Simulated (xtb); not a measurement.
# GFN1-xTB run of Si3NH8 (SMILES [SiH3]N[SiH][SiH3])

Aim: the energy change on altering one bond length of Si3NH8 at GFN1-xTB, from 2 runs. 

Program for the calculation: xtb 6.7.1.

7 further runs of the same task are left out: 7 set aside as unsound or not needed.

## Step 1: The system as given

Si3NH8 has 12 atoms, charge 0, and is taken as a doublet. SMILES: `[SiH3]N[SiH][SiH3]`. Geometry: relaxed at GFN2-xTB. This is one conformer, not always the lowest.

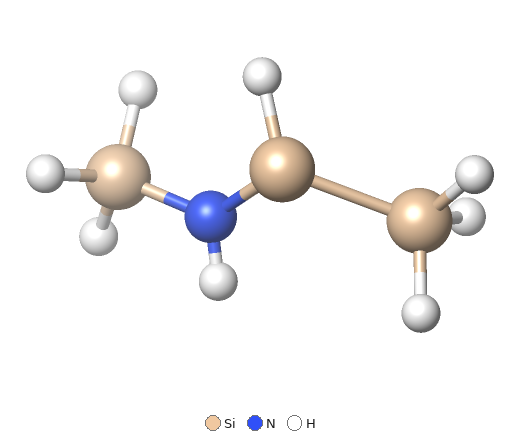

The structure, seen from a chosen angle (silicon light orange, nitrogen blue, hydrogen white).

## Step 2: Energy and forces at GFN1-xTB

Contents of mol.coord:

```
$coord
     -0.727828016900      4.528501890531     -0.013832795232  si
     -0.866817373366      1.309655793411      0.549475665257  n
      1.513557242258     -0.889607470429      1.155548627947  si
      0.431405576991     -4.766040464396     -0.402001438492  si
     -0.199895229463      5.935176223180      2.317333352106  h
      1.293593121351      4.947265199748     -1.846583677201  h
     -3.205164479978      5.220406213801     -1.029314922822  h
     -2.619065922425      0.664087554716      0.925550061319  h
      3.774482269544      0.452362639713      0.247327355191  h
      2.588206694810     -6.431909632299      0.108300204202  h
     -1.736941767450     -5.728950411199      1.047739752538  h
     -0.245532115373     -5.240966434037     -3.059542184814  h
$end
```

On the command line:

```console
$ xtb mol.coord --uhf 1 --grad --gfn 1 | tee run.log
```

Log:

```text
* xtb version 6.7.1
[...]
          :  # basis functions                  50          :
[...]
          :  # electrons                        25          :
[...]
          :  Hamiltonian                  GFN1-xTB          :
[...]
          :  net charge                          0          :
          :  unpaired electrons                  1          :
[...]
   *** convergence criteria satisfied after 10 iterations ***
[...]
         ::                     SUMMARY                     ::
         :::::::::::::::::::::::::::::::::::::::::::::::::::::
         :: total energy             -13.068184624304 Eh    ::
         :: gradient norm              0.021313367616 Eh/a0 ::
         :: HOMO-LUMO gap              1.965767367046 eV    ::
         ::.................................................::
         :: SCC energy               -13.183223173113 Eh    ::
         :: -> electrostatic           0.021819278869 Eh    ::
         :: repulsion energy           0.119717281538 Eh    ::
         :: dispersion energy         -0.004678732729 Eh    ::
         :: halogen bond corr.         0.000000000000 Eh    ::
         :: add. restraining           0.000000000000 Eh    ::
         :: total charge               0.000000000000 e     ::
         :::::::::::::::::::::::::::::::::::::::::::::::::::::
[...]
        13        1.0000           -0.3212507              -8.7417 (HOMO)
        14                         -0.2490101              -6.7759 (LUMO)
[...]
     #   Z sym  total        # sym  WBO       # sym  WBO       # sym  WBO
 ---------------------------------------------------------------------------
     1  14 si   4.225 --     2 n    1.210     7 h    0.939     6 h    0.938
                             5 h    0.937     3 si   0.143
     2   7 n    3.384 --     1 si   1.210     3 si   1.206     8 h    0.867
     3  14 si   3.696 --     4 si   1.241     2 n    1.206     9 h    0.908
                             1 si   0.143
     4  14 si   4.110 --     3 si   1.241    12 h    0.913    10 h    0.910
                            11 h    0.906
     5   1 h    0.989 --     1 si   0.937
     6   1 h    0.990 --     1 si   0.938
     7   1 h    0.990 --     1 si   0.939
     8   1 h    0.953 --     2 n    0.867
     9   1 h    0.999 --     3 si   0.908
    10   1 h    0.986 --     4 si   0.910
[...]
          | TOTAL ENERGY              -13.068184624304 Eh   |
          | GRADIENT NORM               0.021313367616 Eh/α |
          | HOMO-LUMO GAP               1.965767367046 eV   |
           -------------------------------------------------
[...]
```

Standard error:

```text
normal termination of xtb
```

Run time: 0.08 s. Hardware: 1 thread of Intel Xeon Platinum 8175M at 2.50GHz (Skylake/Cascade Lake), shared host.

## Step 3: The distorted shape, same level

Contents of struc.xyz:

```xyz
12
H8NSi3
Si    -0.72758     2.66087    -0.08834
N     -0.80113     0.95753     0.20975
Si     0.45851    -0.20627     0.53047
Si    -0.11414    -2.25759    -0.29375
H     -0.44821     3.40525     1.14526
H      0.34211     2.88247    -1.05819
H     -2.03853     3.02701    -0.62571
H     -1.72838     0.61591     0.40876
H      1.65494     0.50387     0.04986
H      1.36962    -3.40362     0.05731
H     -1.26158    -2.76714     0.47342
H     -0.47236    -2.50891    -1.70006
```

On the command line:

```console
$ xtb --grad -u 1 --gfn1 -- struc.xyz | tee out.txt
```

Log (excerpt; [...] marks lines left out):

```text
* xtb version 6.7.1
[...]
[WARNING] Please study the warnings concerning your input carefully
-1- prog_main_parseArguments: The use of '--gfn1' is discouraged, please use '--gfn 1' next time
########################################################################
[...]
          :  # basis functions                  50          :
[...]
          :  # electrons                        25          :
[...]
          :  Hamiltonian                  GFN1-xTB          :
[...]
          :  net charge                          0          :
          :  unpaired electrons                  1          :
[...]
   *** convergence criteria satisfied after 11 iterations ***
[...]
         ::                     SUMMARY                     ::
         :::::::::::::::::::::::::::::::::::::::::::::::::::::
         :: total energy             -13.035720783704 Eh    ::
         :: gradient norm              0.077731055233 Eh/a0 ::
         :: HOMO-LUMO gap              1.690191095267 eV    ::
         ::.................................................::
         :: SCC energy               -13.142159667830 Eh    ::
         :: -> electrostatic           0.022437160230 Eh    ::
         :: repulsion energy           0.111456520069 Eh    ::
         :: dispersion energy         -0.005017635943 Eh    ::
         :: halogen bond corr.         0.000000000000 Eh    ::
         :: add. restraining           0.000000000000 Eh    ::
         :: total charge               0.000000000000 e     ::
         :::::::::::::::::::::::::::::::::::::::::::::::::::::
[...]
        13        1.0000           -0.3198007              -8.7022 (HOMO)
        14                         -0.2576873              -7.0120 (LUMO)
[...]
          | TOTAL ENERGY              -13.035720783704 Eh   |
          | GRADIENT NORM               0.077731055233 Eh/α |
          | HOMO-LUMO GAP               1.690191095267 eV   |
           -------------------------------------------------
[...]
```

Standard error:

```text
normal termination of xtb
```

It took 0.1 s on 1 thread of Intel Xeon Platinum 8175M at 2.50GHz (Skylake/Cascade Lake), shared host.

## Step 4: Summary of results

At GFN1-xTB:

| quantity | value |
| --- | --- |
| first shape: total energy | -13.06818 Eh |
| first shape: dipole moment | 1.54 D |
| first shape: HOMO energy (partly filled) | -8.74 eV |
| first shape: LUMO energy | -6.78 eV |
| first shape: dispersion energy | -12.28 kJ/mol |
| first shape: largest force on an atom | 0.611 eV/Å |
| distorted shape: total energy | -13.03572 Eh |
| distorted shape: dipole moment | 2.46 D |
| distorted shape: HOMO energy (partly filled) | -8.70 eV |
| distorted shape: LUMO energy | -7.01 eV |
| distorted shape: dispersion energy | -13.17 kJ/mol |
| distorted shape: largest force on an atom | 2.892 eV/Å |
| energy change with the Si4–H10 bond stretched from 1.467 to 1.907 Å | 0.883 eV |

What this shows: With the Si4–H10 bond stretched from 1.467 to 1.907 Å the energy rises by 0.88 eV (20.4 kcal/mol). The first shape isn't relaxed at this level, so the change isn't measured from a minimum. The largest force (first shape) is 0.61 eV/Å: the shape isn't a stationary point for this species at this level. Mulliken charges (distorted shape) run from -0.42 on N2 to +0.32 on Si1.
